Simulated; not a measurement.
# TaBr2: one candidate structure

Aim: relax TaBr2 from this start, beta-cristobalite type (Fd-3m, No. 227), and see where it ends.

Method: DFT PBE, scalar-relativistic, plane waves, PAW.

2 further runs of the same task are left out: 2 set aside as unsound or not needed.

## 1. The structure to begin with

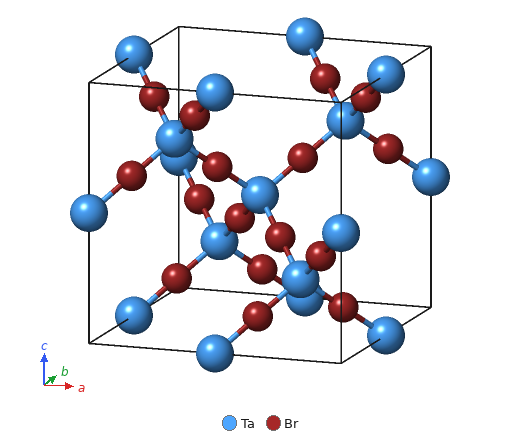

The starting structure, seen slightly off an axis (tantalum blue, bromine red). The cell drawn here is the conventional one.

Structure file:

```cif
data_structure
_symmetry_space_group_name_H-M 'Fd-3m:1'
_symmetry_Int_Tables_number 227
_cell_length_a 9.3559
_cell_length_b 9.3559
_cell_length_c 9.3559
_cell_angle_alpha 90.000
_cell_angle_beta 90.000
_cell_angle_gamma 90.000
_cell_volume 818.95
loop_
_atom_site_label
_atom_site_type_symbol
_atom_site_symmetry_multiplicity
_atom_site_Wyckoff_symbol
_atom_site_fract_x
_atom_site_fract_y
_atom_site_fract_z
_atom_site_occupancy
Ta1 Ta 8 a 0.50000 0.00000 0.50000 1
Br1 Br 16 c 0.12500 0.12500 0.12500 1
```

## 2. Probe: one point at the start

The input, input.yaml:

```yaml
crystal:
  lattice:
    - [0.0, 4.6779614169, 4.6779614169]
    - [4.6779614169, 0.0, 4.6779614169]
    - [4.6779614169, 4.6779614169, 0.0]
  atoms:
    - { symbol: Ta, position: [0.5, 0.5, 0.5] }
    - { symbol: Ta, position: [0.75, 0.75, 0.75] }
    - { symbol: Br, position: [0.625, 0.625, 0.625] }
    - { symbol: Br, position: [0.125, 0.625, 0.625] }
    - { symbol: Br, position: [0.625, 0.625, 0.125] }
    - { symbol: Br, position: [0.625, 0.125, 0.625] }
basis:
  ecutwfc: 420
kpoints:
  mp_grid: { grid: [4, 4, 4] }
hamiltonian:
  xc: pbe
scf:
  occupations: { method: gaussian, width: 0.1 }
  lower_state_search: "off"
output:
  forces: true
  stress: true
  eigenvalues: true
```

Launch:

```sh
dft run input.yaml --threads 1 --pin off --max-ram 2560MiB --backend cpu --events-out ev --progress --plain --runs-dir out
```

Log, cut to the lines that bear on the results:

```text
Warning: RAYON_NUM_THREADS=1 ignored (pool sized by the plan → 1); use --threads N
[...]
Pseudopotentials: kind: paw
Pseudopotential: Ta, paw, valence charge 13, recommended cutoff 420 eV (normal), Ta.paw
Pseudopotential: Br, paw, valence charge 7, recommended cutoff 420 eV (normal), Br.paw
Functional definition: PBE
[...]
Crystal: 6 atoms, lattice volume = 204.739 Å³
Basis set: ecut = 420 eV, 4015 PW (Γ), exchange–correlation on 90×90×90 points (8 copies of the dense FFT grid, shifted against one another)
Bands: 33, of which v1, the nominal top of the filled ones, is band 27 counted from 1 (26 counted from 0)
Symmetry: 48 space group operations
Space group: Fd-3m (ITA 227), of the structure as read, at distance tolerance 5.9e-5 Å
k-points: 8 of 64
[...]
SCF iter   1: F=—  HF=-30976.996274 eV  |F-HF|=—  |Δ(HF+E_count)|=         —  Δρ=1.48e-2  dr2=7.26e-1  ethr=1.77e-3  ⟨swp⟩=8.1  Hψ=1454  notcnv=0
[...]
SCF iter   8: F=-30976.782795 eV  HF=-30976.782795 eV  |F-HF|=3.42e-10  |Δ(HF+E_count)|=   1.51e-8  Δρ=3.47e-7  dr2=1.96e-10  ethr=1.14e-10  ⟨swp⟩=3.0  Hψ=1052  notcnv=0
[...]
SCF converged after 8 iterations
Free energy (F): -30976.782795 eV
[...]
E sigma→0 (E₀):  -30976.771901 eV
Entropy (-TS):   -0.021788 eV (-3.631 meV/atom)
Fermi energy:    6.429794 eV
[...]
--- Forces (eV/Å), atoms counted from 1 ---
  atom   1  Ta    -0.00000000     0.00000000    -0.00000000
  atom   2  Ta    -0.00000000     0.00000000    -0.00000000
  atom   3  Br     0.00000000    -0.00000000    -0.00000000
  atom   4  Br     0.00000000     0.00000000     0.00000000
  atom   5  Br     0.00000000     0.00000000    -0.00000000
  atom   6  Br     0.00000000     0.00000000     0.00000000
[...]
--- Stress (GPa, compression-positive) ---
       59.803762       0.000000      -0.000000
        0.000000      59.803762       0.000000
       -0.000000       0.000000      59.803762
  P = ⅓ Tr σ = 59.8038 GPa (598.038 kbar)
--- Band table (eV; the first three rows and the last of 8) ---
[...]
```

Run time: 5.8 s. Hardware: 1 thread of Intel Xeon Platinum 8488C (Sapphire Rapids), shared host; peak memory 0.47 GiB.

Read-out: pressure 59.8 GPa, largest force 0.00 eV/Å, gap on this mesh none (metal). With stress or forces this large, a rough relaxation on a coarse mesh goes ahead of the careful one.

## 3. A loose first relaxation

Changes to input.yaml since step 2:

```diff
@@ -25 +25,6 @@
   eigenvalues: true
+relax:
+  adjacent_minimum: "off"
+  f_tol: 0.04
+  max_steps: 70
+  cell: { stress_tol: 0.4 }
```

Launch:

```sh
dft run input.yaml --threads 1 --pin off --max-ram 2560MiB --backend cpu --events-out ev --progress --plain --runs-dir out
```

Log:

```text
Warning: RAYON_NUM_THREADS=1 ignored (pool sized by the plan → 1); use --threads N
Engine: dft, x86_64-unknown-linux-gnu
[... 4 set-up lines as earlier in the session ...]
  parameter kappa = 0.804
  parameter beta = 0.06672455060314922
  exchange = pbe_x(kappa = kappa, mu = beta*pi^2/3)
  correlation = pbe_c(beta = beta)
Crystal: 6 atoms, lattice volume = 204.739 Å³
Basis set: ecut = 420 eV, 4015 PW (Γ), exchange–correlation on 90×90×90 points (8 copies of the dense FFT grid, shifted against one another)
Bands: 33, of which v1, the nominal top of the filled ones, is band 27 counted from 1 (26 counted from 0)
[... 2 set-up lines as earlier in the session ...]
k-points: 8 of 64
Non-local potential: Ta, projectors of the file, l = 0: 3, l = 1: 2, l = 2: 2, l = 3: 1
Non-local potential: Br, projectors of the file, l = 0: 2, l = 1: 2, l = 2: 2
PAW form: soft (Blöchl's): semilocal exchange-correlation on the pseudo side does not see the compensation charge
PAW one-centre angular grid: Ta, 590 points (default); XC on 64 Gauss nodes
PAW one-centre angular grid: Br, 110 points (default); XC on 64 Gauss nodes
Initial density: superposition of atomic densities (neutral atoms: chi_scale 0, normalization atom), corrected by the library's trained network
Initial wavefunctions: pseudopotential atomic-orbital guess
Functional: x = pbe(κ = 0.804, μ = 0.2195149727645171), c = pbe(β = 0.06672455060314922)
SCF iter   1: F=—  HF=-30976.996274 eV  |F-HF|=—  |Δ(HF+E_count)|=         —  Δρ=1.48e-2  dr2=7.26e-1  ethr=1.77e-3  ⟨swp⟩=8.1  Hψ=1454  notcnv=0
preconditioner: auto → LDOS  [insulator: Δε(μ)=0.217 eV  Ē_g=10.781 eV  σ=0.100 eV  W_gap=0.68  n_scr=26 (ndim 8)  ℏωp=16.0 eV  f_vac=0.348  D(μ)=4.42/eV (n_scr^D=26)  ε∞_Penn≈3.2  β→1.0]
SCF iter   2: F=—  HF=-30976.774928 eV  |F-HF|=—  |Δ(HF+E_count)|=   2.21e-1  Δρ=6.60e-3  dr2=5.54e-2  ethr=1.35e-3  ⟨swp⟩=2.9  Hψ=541  notcnv=0  defer=8
SCF iter   3: F=—  HF=-30976.783790 eV  |F-HF|=—  |Δ(HF+E_count)|=   8.86e-3  Δρ=1.96e-3  dr2=1.04e-2  ethr=1.03e-4  ⟨swp⟩=2.1  Hψ=448  notcnv=0  defer=8
SCF iter   4: F=—  HF=-30976.783504 eV  |F-HF|=—  |Δ(HF+E_count)|=   2.86e-4  Δρ=8.40e-4  dr2=2.42e-3  ethr=1.93e-5  ⟨swp⟩=2.2  Hψ=404  notcnv=0  defer=8
SCF iter   5: F=—  HF=-30976.782925 eV  |F-HF|=—  |Δ(HF+E_count)|=   5.79e-4  Δρ=1.87e-4  dr2=1.01e-4  ethr=4.49e-6  ⟨swp⟩=2.0  Hψ=393  notcnv=0  defer=8
SCF iter   6: F=—  HF=-30976.782915 eV  |F-HF|=—  |Δ(HF+E_count)|=   1.01e-5  Δρ=2.21e-5  dr2=1.27e-6  ethr=1.87e-7  ⟨swp⟩=2.1  Hψ=418  notcnv=0  defer=8
SCF iter   7: F=—  HF=-30976.782795 eV  |F-HF|=—  |Δ(HF+E_count)|=   1.20e-4  Δρ=4.29e-6  dr2=6.19e-8  ethr=1.85e-10  ⟨swp⟩=12.5  Hψ=1545  notcnv=0
SCF iter   8: F=-30976.782795 eV  HF=-30976.782795 eV  |F-HF|=3.35e-10  |Δ(HF+E_count)|=   1.52e-8  Δρ=3.48e-7  dr2=1.96e-10  ethr=1.15e-10  ⟨swp⟩=3.0  Hψ=1043  notcnv=0
SCF 1 converged in 8 iterations: F = -30976.782795 eV  dr2 = 1.96e-10
relax step   1: F+E_penalty+E_count = -30976.78279518 eV  Δ(F+E_penalty+E_count) = +0.000e0 eV  max|allowed force component| = 8.866e-18 eV/Å  Δτ_max = 0.0000 Å  P = +59.804 GPa  Ω = 204.739 Å³  (8 SCF iters, dr2 threshold 1.00e-7 eV, accepted)
Crystal: 6 atoms, lattice volume = 236.165 Å³
Basis set: ecut = 420 eV, 4645 PW (Γ), exchange–correlation on 90×90×90 points (8 copies of the dense FFT grid, shifted against one another)
Initial density: handed on by an earlier stage of this run
Initial wavefunctions: those handed on with the density
iter 1 solved again at ethr=2.87e-3 eV; its pass at ethr=3.10e-3 eV (dr2=1.55e0 eV) is discarded
SCF iter   1: F=—  HF=-30986.159404 eV  |F-HF|=—  |Δ(HF+E_count)|=         —  Δρ=1.53e-2  dr2=1.55e0  ethr=2.87e-3  ⟨swp⟩=1.1  Hψ=1583  notcnv=0
preconditioner: auto → LDOS  [insulator: Δε(μ)=0.123 eV  Ē_g=10.136 eV  σ=0.100 eV  W_gap=0.52  n_scr=50 (ndim 8)  ℏωp=14.9 eV  f_vac=0.402  D(μ)=5.54/eV (n_scr^D=26)  ε∞_Penn≈3.2  β→1.0]
SCF iter   2: F=—  HF=-30985.640715 eV  |F-HF|=—  |Δ(HF+E_count)|=   5.19e-1  Δρ=7.03e-3  dr2=1.45e-1  ethr=2.87e-3  ⟨swp⟩=2.9  Hψ=545  notcnv=0  defer=2
SCF iter   3: F=—  HF=-30985.639242 eV  |F-HF|=—  |Δ(HF+E_count)|=   1.47e-3  Δρ=2.18e-3  dr2=2.21e-2  ethr=2.68e-4  ⟨swp⟩=2.2  Hψ=408  notcnv=0  defer=6
SCF iter   4: F=—  HF=-30985.637185 eV  |F-HF|=—  |Δ(HF+E_count)|=   2.06e-3  Δρ=2.81e-4  dr2=1.90e-4  ethr=4.09e-5  ⟨swp⟩=2.0  Hψ=428  notcnv=0  defer=6
SCF iter   5: F=—  HF=-30985.637251 eV  |F-HF|=—  |Δ(HF+E_count)|=   6.62e-5  Δρ=5.60e-5  dr2=5.25e-6  ethr=3.51e-7  ⟨swp⟩=2.9  Hψ=495  notcnv=0  defer=5
SCF iter   6: F=-30985.637253 eV  HF=-30985.637253 eV  |F-HF|=6.17e-8  |Δ(HF+E_count)|=   1.71e-6  Δρ=8.75e-6  dr2=2.20e-7  ethr=1.11e-9  ⟨swp⟩=13.1  Hψ=1583  notcnv=0
SCF 2 converged in 6 iterations: F = -30985.637253 eV  dr2 = 2.20e-7
relax step   2: F+E_penalty+E_count = -30985.63725323 eV  Δ(F+E_penalty+E_count) = -8.854e0 eV  max|allowed force component| = 8.963e-18 eV/Å  Δτ_max = 0.0000 Å  P = +33.098 GPa  Ω = 236.165 Å³  energy of the carried Pulay correction = -5.079e-3 eV  (6 SCF iters, dr2 threshold 6.00e-7 eV, accepted)
Crystal: 6 atoms, lattice volume = 270.653 Å³
Basis set: ecut = 420 eV, 5209 PW (Γ), exchange–correlation on 90×90×90 points (8 copies of the dense FFT grid, shifted against one another)
iter 1 solved again at ethr=2.18e-3 eV; its pass at ethr=3.10e-3 eV (dr2=1.18e0 eV) is discarded
SCF iter   1: F=—  HF=-30991.218709 eV  |F-HF|=—  |Δ(HF+E_count)|=         —  Δρ=1.24e-2  dr2=1.18e0  ethr=2.18e-3  ⟨swp⟩=1.1  Hψ=1605  notcnv=0
preconditioner: auto → LDOS  [insulator: Δε(μ)=0.112 eV  Ē_g=7.068 eV  σ=0.100 eV  W_gap=0.52  n_scr=50 (ndim 8)  ℏωp=12.4 eV  f_vac=0.424  D(μ)=6.67/eV (n_scr^D=50)  ε∞_Penn≈4.1  β→1.0]
SCF iter   2: F=—  HF=-30990.838819 eV  |F-HF|=—  |Δ(HF+E_count)|=   3.80e-1  Δρ=6.02e-3  dr2=1.36e-1  ethr=2.18e-3  ⟨swp⟩=2.9  Hψ=696  notcnv=0  defer=4
SCF iter   3: F=—  HF=-30990.831751 eV  |F-HF|=—  |Δ(HF+E_count)|=   7.07e-3  Δρ=2.22e-3  dr2=2.81e-2  ethr=2.52e-4  ⟨swp⟩=2.4  Hψ=382  notcnv=0  defer=6
SCF iter   4: F=—  HF=-30990.827540 eV  |F-HF|=—  |Δ(HF+E_count)|=   4.21e-3  Δρ=3.62e-4  dr2=2.80e-4  ethr=5.20e-5  ⟨swp⟩=2.0  Hψ=396  notcnv=0  defer=6
SCF iter   5: F=—  HF=-30990.827793 eV  |F-HF|=—  |Δ(HF+E_count)|=   2.54e-4  Δρ=7.55e-5  dr2=2.13e-5  ethr=5.19e-7  ⟨swp⟩=2.8  Hψ=504  notcnv=0  defer=7
SCF iter   6: F=-30990.827790 eV  HF=-30990.827789 eV  |F-HF|=5.81e-7  |Δ(HF+E_count)|=   4.04e-6  Δρ=1.50e-5  dr2=4.61e-7  ethr=1.11e-9  ⟨swp⟩=10.0  Hψ=1602  notcnv=0
SCF 3 converged in 6 iterations: F = -30990.827790 eV  dr2 = 4.61e-7
relax step   3: F+E_penalty+E_count = -30990.82778972 eV  Δ(F+E_penalty+E_count) = -5.191e0 eV  max|allowed force component| = 9.686e-18 eV/Å  Δτ_max = 0.0000 Å  P = +16.776 GPa  Ω = 270.653 Å³  energy of the carried Pulay correction = -9.887e-3 eV  (6 SCF iters, dr2 threshold 6.00e-7 eV, accepted)
[... 12 lines left out ...]
relax step   4: F+E_penalty+E_count = -30993.54185379 eV  Δ(F+E_penalty+E_count) = -2.714e0 eV  max|allowed force component| = 9.637e-18 eV/Å  Δτ_max = 0.0000 Å  P = +6.754 GPa  Ω = 309.356 Å³  energy of the carried Pulay correction = -1.453e-2 eV  (7 SCF iters, dr2 threshold 6.00e-7 eV, accepted)
[... 12 lines left out ...]
relax step   5: F+E_penalty+E_count = -30994.45605277 eV  Δ(F+E_penalty+E_count) = -9.142e-1 eV  max|allowed force component| = 1.311e-17 eV/Å  Δτ_max = 0.0000 Å  P = +0.807 GPa  Ω = 351.582 Å³  energy of the carried Pulay correction = -1.888e-2 eV  (7 SCF iters, dr2 threshold 6.00e-7 eV, accepted)
[... 11 lines left out ...]
relax step   6: F+E_penalty+E_count = -30994.47555336 eV  Δ(F+E_penalty+E_count) = -1.950e-2 eV  max|allowed force component| = 1.503e-17 eV/Å  Δτ_max = 0.0000 Å  P = -0.001 GPa  Ω = 359.786 Å³  energy of the carried Pulay correction = -1.966e-2 eV  (6 SCF iters, dr2 threshold 6.00e-7 eV, accepted)
[... 11 lines left out ...]
relax step   7: F+E_penalty+E_count = -30994.66650719 eV  Δ(F+E_penalty+E_count) = -1.910e-1 eV  max|allowed force component| = 3.007e-17 eV/Å  Δτ_max = 0.0000 Å  P = +0.703 GPa  Ω = 359.786 Å³  stress off target by 7.03e-1 GPa  SCF on the basis re-selected at this cell (its energy is not comparable with the rows above)  (6 SCF iters)
[... 12 lines left out ...]
relax step   8: F+E_penalty+E_count = -30994.68553856 eV  Δ(F+E_penalty+E_count) = -1.903e-2 eV  max|allowed force component| = 1.812e-17 eV/Å  Δτ_max = 0.0000 Å  P = +0.131 GPa  Ω = 367.401 Å³  energy of the carried Pulay correction = -4.931e-4 eV  (6 SCF iters, dr2 threshold 6.00e-7 eV, accepted)
iter 1 solved again at ethr=2.96e-7 eV; its pass at ethr=3.10e-3 eV (dr2=1.60e-4 eV) is discarded
SCF iter   1: F=—  HF=-30994.684222 eV  |F-HF|=—  |Δ(HF+E_count)|=         —  Δρ=8.43e-5  dr2=9.11e-7  ethr=2.96e-7  ⟨swp⟩=4.4  Hψ=2114  notcnv=0
preconditioner: auto → LDOS  [metal: Δε(μ)=0.077 eV  Ē_g=5.650 eV  σ=0.100 eV  W_gap=0.37  n_scr=58 (ndim 8)  ℏωp=10.6 eV  f_vac=0.462  D(μ)=9.82/eV (n_scr^D=58)  β→1.0]
SCF iter   2: F=—  HF=-30994.686014 eV  |F-HF|=—  |Δ(HF+E_count)|=   1.79e-3  Δρ=4.01e-6  dr2=3.15e-7  ethr=1.69e-9  ⟨swp⟩=3.8  Hψ=548  notcnv=0
SCF iter   3: F=—  HF=-30994.686010 eV  |F-HF|=—  |Δ(HF+E_count)|=   4.64e-6  Δρ=2.65e-6  dr2=5.38e-8  ethr=5.83e-10  ⟨swp⟩=2.0  Hψ=369  notcnv=0
SCF iter   4: F=—  HF=-30994.686014 eV  |F-HF|=—  |Δ(HF+E_count)|=   4.22e-6  Δρ=1.02e-6  dr2=7.74e-9  ethr=9.95e-11  ⟨swp⟩=2.4  Hψ=377  notcnv=0
SCF iter   5: F=-30994.686014 eV  HF=-30994.686014 eV  |F-HF|=2.96e-9  |Δ(HF+E_count)|=   6.33e-8  Δρ=3.53e-7  dr2=9.80e-10  ethr=7.11e-12  ⟨swp⟩=7.4  Hψ=1144  notcnv=0
SCF 9 converged in 5 iterations: F = -30994.686014 eV  dr2 = 9.80e-10
relax step   9: F+E_penalty+E_count = -30994.68601404 eV  Δ(F+E_penalty+E_count) = -4.755e-4 eV  max|allowed force component| = 1.431e-17 eV/Å  Δτ_max = 0.0000 Å  P = +0.130 GPa  Ω = 367.401 Å³  stress off target by 1.30e-1 GPa  SCF on the basis re-selected at this cell (its energy is not comparable with the rows above)  (5 SCF iters)
basis re-selected at this cell: Δ(F+E_penalty+E_count) = -4.755e-4 eV, ΔP = -0.001 GPa vs the last step (what re-selecting the basis moved, of the pressure what is left beyond the Pulay correction that the steps carried, after the strain that the cell walked since its last selection, with what the two solves' SCF thresholds leave and, on support functions, any second-order correction that the steps lacked; it is no measure of the basis error at this ecutwfc). This SCF's stress stands 1.30e-1 GPa from its target on what of the cell is left free (relax.cell.stress_tol is 4.00e-1 GPa) and its largest allowed force component is 1.43e-17 eV/Å (relax.f_tol is 4.00e-2 eV/Å): within both
SCF converged after 5 iterations
Free energy (F): -30994.686014 eV
Harris-Foulkes:  -30994.686014 eV  (|F-HF|=2.96e-9)
Internal energy: -30994.636917 eV  (E = F + TS)
E sigma→0 (E₀):  -30994.661465 eV
Entropy (-TS):   -0.049097 eV (-8.183 meV/atom)
Fermi energy:    1.873458 eV
--- Per-component energies (eV) ---
  E_band       = -876.001908
  E_kinetic    = 1270.917289
  E_local      = -6162.250809  (includes V_loc(G=0)·N_el)
  E_nonlocal   = 310.798187
  E_hartree    = 2397.337382
  E_xc         = -1490.059741
  E_vxc        = -816.032014  (∫ρ·V_xc dr)
  E_paw        = -25781.533152  (= ΣΔE_a)
  E_vpaw       = -274.107872  (= ΣTr[D̂ρ^β])
  E_aug_tail   = 0.000302  (compensation charges beyond the density's cutoff)
  E_ewald      = -1539.846376
  E_smearing   = -0.049097  (= −TS)
  E_closure    = -0.000000  (closes the sum)
  Σ components = -30994.686014   (vs F -30994.686014, Δ=0.00e0)
--- Forces (eV/Å), atoms counted from 1 ---
  atom   1  Ta     0.00000000     0.00000000    -0.00000000
  atom   2  Ta     0.00000000     0.00000000     0.00000000
  atom   3  Br    -0.00000000    -0.00000000     0.00000000
  atom   4  Br    -0.00000000    -0.00000000     0.00000000
  atom   5  Br     0.00000000    -0.00000000     0.00000000
  atom   6  Br     0.00000000    -0.00000000    -0.00000000
  max |Σ_I F_I| component: 6.07e-18 eV/Å
--- Stress (GPa, compression-positive) ---
        0.129914      -0.000000      -0.000000
       -0.000000       0.129914      -0.000000
       -0.000000      -0.000000       0.129914
  P = ⅓ Tr σ = 0.1299 GPa (1.299 kbar)
--- Band table (eV; the first three rows and the last of 8) ---
  k-point 0: bands = ["-66.8511", "-66.8510", "-33.4940", "-33.4940", "-33.4940", "-33.4873", "-33.4873", "-33.4873", "-15.6887", "-15.3208", "-15.3208", "-15.3208", "-6.1586", "-4.6615", "-4.6615", "-4.6615", "-3.8510", "-3.8510", "-3.4917", "-3.4917", "-3.4917", "-2.4986", "-2.4986", "-2.4986", "1.0248", "1.0248", "1.5645", "1.5645", "1.5645", "2.4394", "3.6754", "3.6754", "4.5386"]
  k-point 1: bands = ["-66.8510", "-66.8510", "-33.4941", "-33.4941", "-33.4935", "-33.4878", "-33.4872", "-33.4872", "-15.6526", "-15.3621", "-15.3209", "-15.3209", "-6.0171", "-4.8373", "-4.6604", "-4.6604", "-3.7941", "-3.7941", "-3.5152", "-3.4436", "-3.4436", "-2.7069", "-2.7069", "-2.4981", "1.1914", "1.1914", "1.7371", "1.7993", "1.7993", "2.6730", "3.4106", "3.4106", "3.8955"]
  k-point 2: bands = ["-66.8510", "-66.8510", "-33.4942", "-33.4942", "-33.4927", "-33.4885", "-33.4871", "-33.4871", "-15.6017", "-15.4181", "-15.3209", "-15.3209", "-5.8163", "-5.0723", "-4.6594", "-4.6594", "-3.7405", "-3.7405", "-3.5368", "-3.3146", "-3.3146", "-2.9826", "-2.9826", "-2.4976", "1.2766", "1.2766", "1.9388", "2.5557", "2.5557", "2.6320", "2.6320", "2.9866", "3.5757"]
  k-point 7: bands = ["-66.8510", "-66.8510", "-33.4944", "-33.4944", "-33.4906", "-33.4906", "-33.4869", "-33.4869", "-15.5115", "-15.5115", "-15.3209", "-15.3209", "-5.4563", "-5.4563", "-4.6573", "-4.6573", "-3.6797", "-3.6797", "-3.4776", "-3.4776", "-3.1169", "-3.1169", "-2.8577", "-2.8577", "1.6593", "1.6593", "2.0082", "2.0082", "2.7729", "2.7729", "2.8435", "2.8435", "3.5285"]
--- Relaxed structure (7 steps of the walk, 7 accepted, 2 SCFs on fresh bases) ---
  F+E_penalty+E_count = -30994.68601404 eV   max|allowed force component| = 1.431e-17 eV/Å   (the final SCF, on the basis selected at the relaxed cell)
  cell:  # Å, volume = 367.4012 Å³
    - [-2.1390168539170994e-33, 5.684647517244181, 5.684647517244181]
    - [5.684647517244181, 2.088063133588145e-33, 5.684647517244181]
    - [5.684647517244181, 5.684647517244181, 8.152595252632943e-34]
  atoms:
    - { symbol: Ta, position: [0.49999999999999994, 0.49999999999999994, 0.49999999999999994] }
    - { symbol: Ta, position: [0.7499999999999998, 0.7499999999999998, 0.7499999999999998] }
    - { symbol: Br, position: [0.625, 0.625, 0.625] }
    - { symbol: Br, position: [0.125, 0.625, 0.625] }
    - { symbol: Br, position: [0.625, 0.625, 0.125] }
    - { symbol: Br, position: [0.625, 0.125, 0.625] }
```

It took 47 s on 1 thread of Intel Xeon Platinum 8488C (Sapphire Rapids), shared host; peak memory 0.58 GiB.

Relaxation path:

```
step  E - E(step 1) (eV/cell)  largest force component (eV/Å)  pressure (GPa)  volume (Å³)
   1                   0.0000                          0.0000           59.80       204.74
   2                  -8.8545                          0.0000           33.10       236.17
   3                 -14.0450                          0.0000           16.78       270.65
   4                 -16.7591                          0.0000            6.75       309.36
   5                 -17.6733                          0.0000            0.81       351.58
   6                 -17.6928                          0.0000            0.00       359.79
   7                 -17.8837                          0.0000            0.70       359.79
   8                 -17.9027                          0.0000            0.13       367.40
   9                 -17.9032                          0.0000            0.13       367.40
```

Step 1 is the start. Steps 7, 9 each repeat the geometry before them on a plane-wave basis chosen anew, so the energy can jump there without any move.

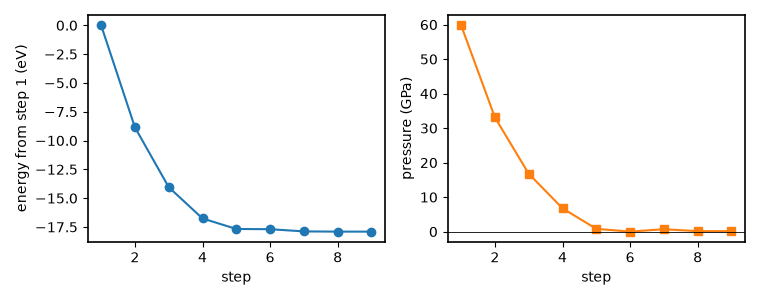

Energy and pressure along the relaxation.

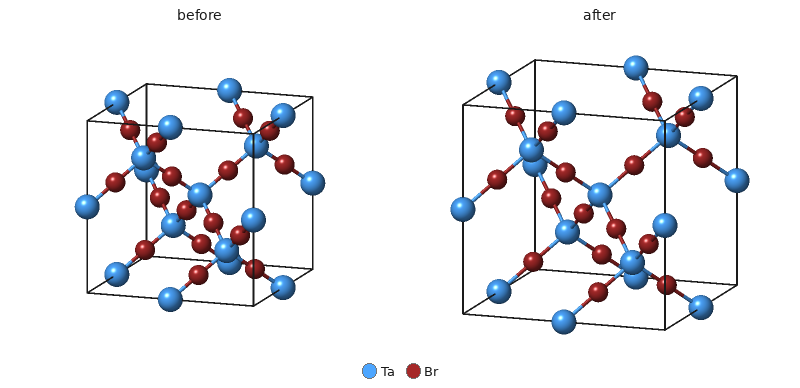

The structure before (left) and after (right) the relaxation, drawn at the same scale.

Lengths and angles in the start's conventional setting:

|  | before | after | change |
| --- | --- | --- | --- |
| a (Å) | 9.356 | 11.369 | +21.5 % |
| b (Å) | 9.356 | 11.369 | +21.5 % |
| c (Å) | 9.356 | 11.369 | +21.5 % |
| volume (Å³/atom) | 34.12 | 61.23 | +79.4 % |
| shortest distance (Å) | 2.026 | 2.462 | +21.5 % |
| space group (0.01 Å) | Fd-3m | Fd-3m | same |

The run keeps the 48 symmetry operations of the start, so it could not have lowered the symmetry.

[end of part 1 of 2]
